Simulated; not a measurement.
**Ligand exchange: CuH + BH2I → CuI + BH3**

Species: CuH, singlet; BH2I `BI`, singlet; CuI, singlet; BH3 (borane) `B`, singlet. The partners trade H for I: Cu–H and B–I bonds give way to Cu–I and B–H.

Shapes, held fixed at every level: PBE0-D4/def2-TZVP. Programs: an electronic-structure code. The zero-point and thermal change to 298 K, harmonic and unscaled (PBE0-D4/def2-TZVP), is +6.8 kJ/mol.

```csv
level,kind,ΔH(298 K) (kJ/mol),core time (sum over the molecules)
SPW92/def2-TZVPP,LDA,-44.8,3.9 s
PBE-D4/def2-TZVPP,GGA,-57.1,7 s
r2SCAN-D4/def2-TZVPP,meta-GGA,-73.1,13 s
B3LYP-D4/def2-TZVPP,global hybrid,-81.9,8.6 s
BHLYP-D4/def2-TZVPP,global hybrid,-112.3,7.2 s
r2SCAN0-D4/def2-TZVPP,global hybrid,-92.5,12 s
wB97M-V/def2-TZVPP,range-separated hybrid,-89.7,24 s
```

wB97M-V/def2-TZVPP gives ΔH(298 K) = -89.7 kJ/mol; the levels span -112.3 to -44.8. The median of the levels is -81.9. No measured value is set beside it here. For atoms past krypton def2 sets carry core potentials with scalar relativity. Core time is wall time times threads, on shared x86 and Arm servers, and rough.

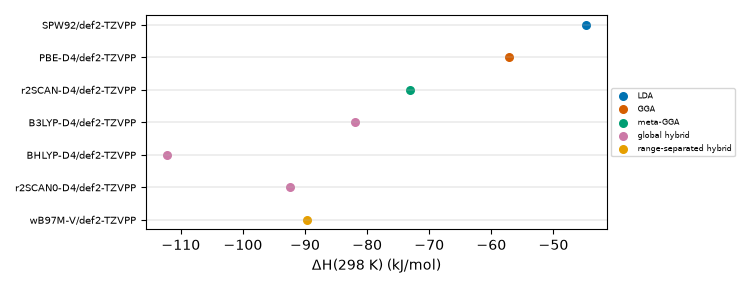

The values of the table, level by level.

Cost: 32 timed runs behind this (inputs of 2 to 4 atoms) took 0.35 to 19 s of wall time each (median 0.99 s), on 2 to 4 threads of AMD EPYC 7R13 or Arm Neoverse V1 (where recorded). Some hosts were shared with other jobs. The program was a development build.
